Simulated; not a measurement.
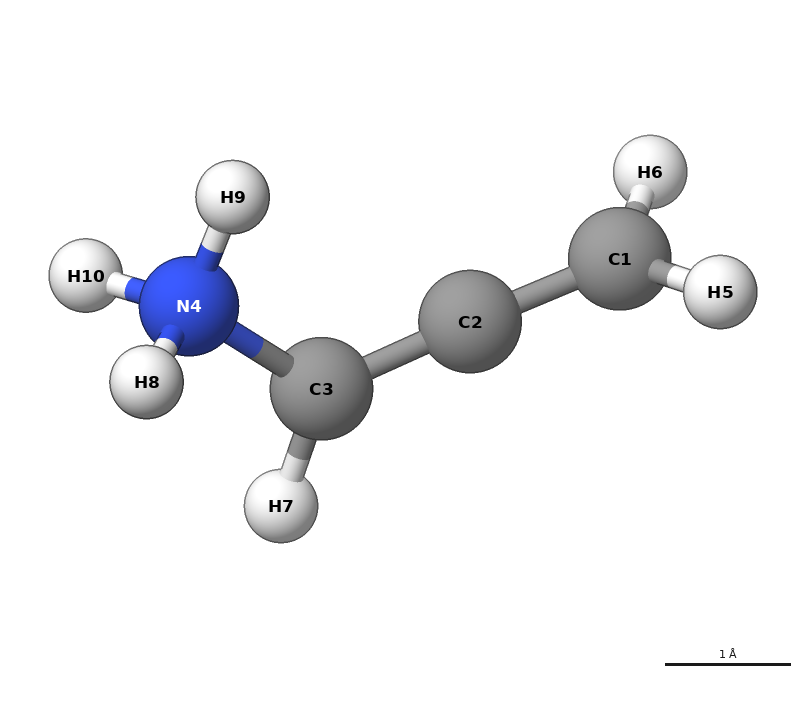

The view is orthographic, and the bar gives the scale. The species has charge +1 and is a spin singlet. Computed geometry: PBE-D4/def2-SVP optimisation. No frequency run is at hand to confirm it as a minimum.

Reconstruct the coordinates (Å) as seen: x to the right, y up, z towards the viewer, origin at the mean of the atomic positions.

```xyz
10
C3H6N
C    2.00   0.41  -0.48
C    0.79  -0.09  -0.35
C   -0.40  -0.63  -0.25
N   -1.47   0.03   0.56
H    2.80   0.14   0.23
H    2.24   1.11  -1.30
H   -0.73  -1.58  -0.71
H   -1.81  -0.58   1.33
H   -1.12   0.91   0.99
H   -2.30   0.28  -0.02
```

Time and hardware: the calculation behind this (10 atoms in its input) needed 20 s on 2 threads of Arm Neoverse V2. The host was shared with other jobs. The program was a development build.
